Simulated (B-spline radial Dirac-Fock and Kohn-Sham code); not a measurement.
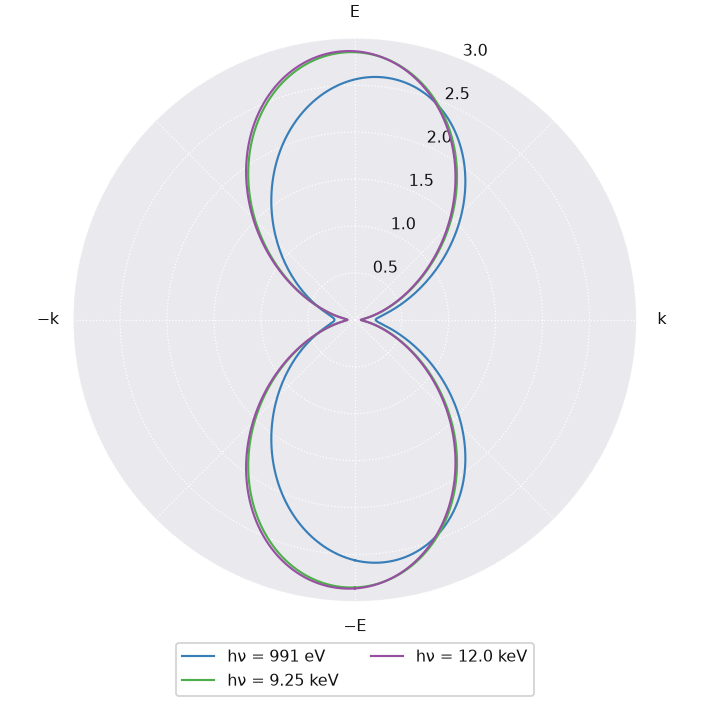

Fig. 1. Angular distribution of photoelectrons from O1 (5s) in the plane of the polarisation E (up) and the photon direction k (right), relative to an isotropic one. System: neutral protactinium. Computed with a B-spline radial code: a Dirac–Hartree–Slater potential; 1 + βP₂(cos θ) + (δ + γ cos²θ) sin θ cos φ with E1 and E1–E2 terms. Open shells are averaged over j.

At 991 eV, β = 1.561, γ = 0.619 and δ = 0.003. At 9.25 keV, β = 1.851, γ = −0.094 and δ = −0.007. At 12.0 keV, β = 1.861, γ = −0.180 and δ = −0.007. At 12.0 keV the emission 45° forward of E is 0.91 times that 45° backward, and the lobe peaks 2.0° from E away from k.
